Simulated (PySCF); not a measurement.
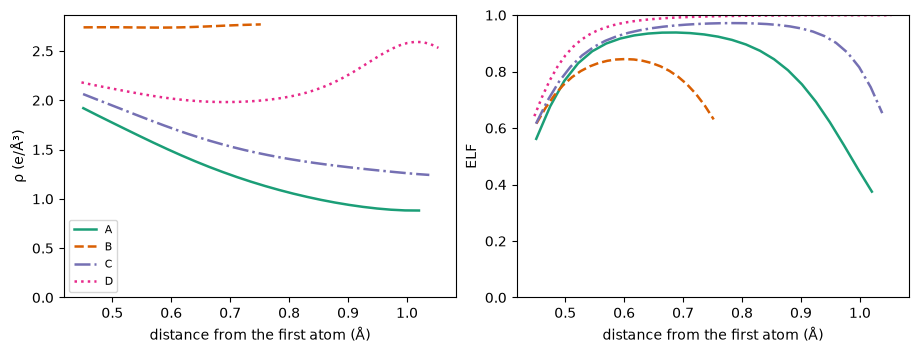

Figure. C6H9BGe. Electron density and electron localisation function along straight lines between neighbouring atoms. The curves leave out the atomic cores.

Geometry: GFN2-xTB.

Level of theory: PBE0/def2-SVPD, SCF density, gas phase (PySCF 2.14.0).

Input

```
{"job": {"kind": "uv", "xc": "PBE0", "basis": "def2-SVPD", "nstates": 8, "ntriplets": 3}, "charge": 0, "multiplicity": 1}
B      0.071562    -1.283412     1.259843
C     -1.147025    -0.551858     0.601110
C     -1.571683    -0.855176    -0.809413
C     -1.450247     0.401006    -1.226110
C     -0.997389     0.926466     0.105454
Ge     0.851680     1.625754     0.091361
C      2.003818     0.191819    -0.377002
C      2.695431    -0.741856    -0.688800
H      0.342537    -2.377955     0.954160
H      0.636968    -0.766294     2.144772
H     -1.985648    -0.643696     1.304579
H     -1.852704    -1.780847    -1.279261
H     -1.593608     0.899716    -2.169719
H     -1.684974     1.634147     0.574661
H      1.317493     2.182904     1.410052
H      1.042044     2.701215    -0.946801
H      3.314748    -1.549901    -0.958795
```

Run with:

```sh
OMP_NUM_THREADS=1 python probes_run.py task.json out
```

> Which curve belongs to which contact (C–B, C–C, C–Ge and C–H)? The first atom named is at distance zero.

Curve A: C–Ge (1.90 Å): ρ is about 0.9 e/Å³ halfway; the ELF peaks at about 0.95 in the valence shell of C, 0.7 Å from its nucleus, and is about 0.60 at the midpoint. Curve B: C–C (1.20 Å): ρ is about 2.7 e/Å³ halfway; the ELF peaks at about 0.85 between the atoms; a short, multiple covalent bond. Curve C: C–B (1.57 Å): ρ at the midpoint is about 1.4 e/Å³; the ELF peaks at about 1 between the atoms; a covalent bond. Curve D: C–H (1.05 Å): ρ is about 2.1 e/Å³ halfway; the ELF climbs to about 1 towards the hydrogen, as it does in any bond to H: an ordinary covalent bond to hydrogen.

Timing: the TDDFT PBE0/def2-SVPD run behind this (17 atoms in its input) took 87 s of wall time on one thread of Arm Neoverse V1, with a peak memory of 0.98 GiB. The host was shared with other jobs.
